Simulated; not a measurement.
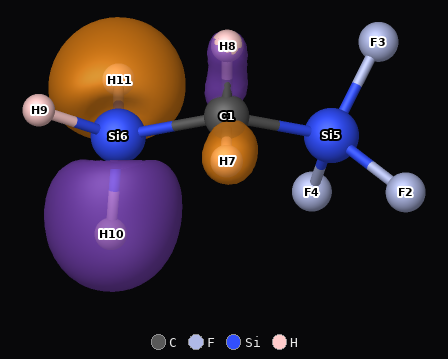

CH5F3Si2 (SMILES F[Si](F)(F)C[SiH3]). The HOMO−1 at ±0.15 Å⁻³ᐟ² (orange and purple are the two phases), seen from one side.

Geometry: r2SCAN-D4/def2-SVP.

Method: isolated molecule in a Gaussian basis; Kohn-Sham density functional theory, functional PBE0.

```xyz
11

C     1.5592   -0.4490   -0.5535
F     1.5654   -3.1693    0.3502
F     0.9019   -2.7461   -2.1134
F    -0.7202   -2.1151   -0.2097
Si    0.8329   -2.1303   -0.6318
Si    0.2933    0.9593   -0.4709
H     2.2174   -0.3860    0.3307
H     2.2011   -0.3060   -1.4403
H     1.0060    2.2687   -0.5391
H    -0.4681    0.8800    0.8076
H    -0.6523    0.8566   -1.6198
```

**What is the character of this orbital?**

By Hirshfeld shares it lies mainly on Si6 (about 40 %), H10 (about 25 %) and H11 (about 25 %). Its energy is −9.92 eV.

Time and hardware: the run behind this (11 atoms in its input) took 3.9 s of wall time on 2 threads of Intel Xeon 6975P-C (Granite Rapids). The host was shared with other jobs. The program was a development build.
